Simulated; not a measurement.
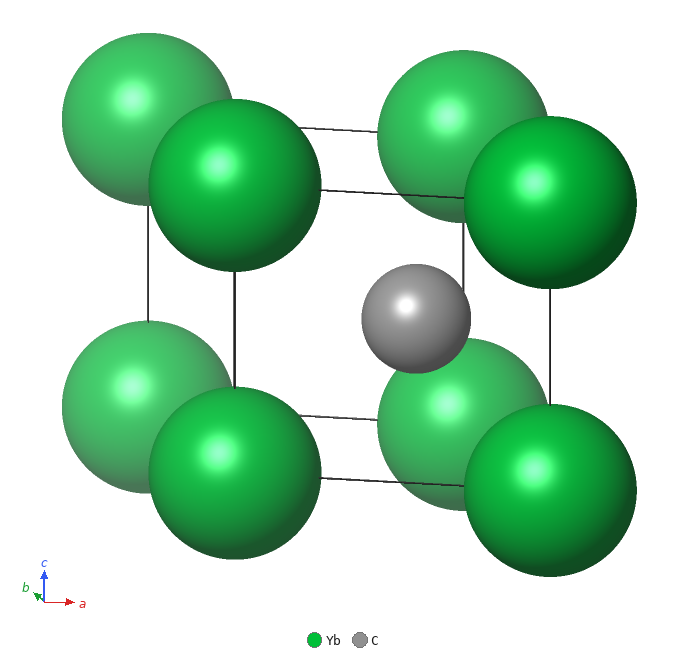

An orthographic spheres-only view of the structure, slightly off an axis. One conventional unit cell is framed, with atoms on its boundary repeated.

YbC, tungsten carbide (WC) type, space group P-6m2 (No. 187), a = 3.430 Å, b = 3.430 Å, c = 3.098 Å, α = 90.00°, β = 90.00°, γ = 120.00°. Starting structure: a structure type filled with these elements by a generator (whether the compound takes this form wasn't checked). Earlier steps of the study, as a rule a relaxation of our own, may have changed the cell and positions, so they can lie some per cent off the listed ones. A calculation with the program used it as input.

This one geometry was computed with an electronic-structure code (DFT, plane waves, PAW) at three levels of theory: r2SCAN, PBEsol and LDA.

Question: Which level gives the highest pressure at this volume, and what does that say about its equilibrium volume?

Answer: Highest: r2SCAN (-1.0 GPa), which points to the largest equilibrium volume. Lowest, with the smallest volume: LDA (-8.4 GPa). Levels within 0.5 GPa of each other can't be told apart.

Question: How does the band gap change with the level of theory?

Answer: All levels give a metal.

Question: Collect the results in a table.

Answer:
| level | cutoff (eV) | k-mesh of the run's cell | gap (eV) | pressure (GPa) | absolute moment (μB/atom) |
| --- | --- | --- | --- | --- | --- |
| r2SCAN | 500 | 12×12×10 | metal | -1.0 | 0.65 |
| PBEsol | 420 | 12×12×10 | metal | -4.7 | 0.00 |
| LDA | 420 | 12×12×10 | metal | -8.4 | 0.00 |

Gaps are taken on the k-mesh, the band path or extra points of each run.

Wall-clock times with 2 atoms in the input: PBEsol single point, 8.9 s; LDA single point, 11 s; r2SCAN single point, 51 s. They ran on 2 threads of Arm Neoverse V2. Launch command: `dft run input.yaml --threads 2 --pin off --max-ram 2662MiB --backend cpu --events-out ev --progress --plain --runs-dir out`. This isn't a like-for-like benchmark. The hosts were shared with other jobs. The program was a development build.
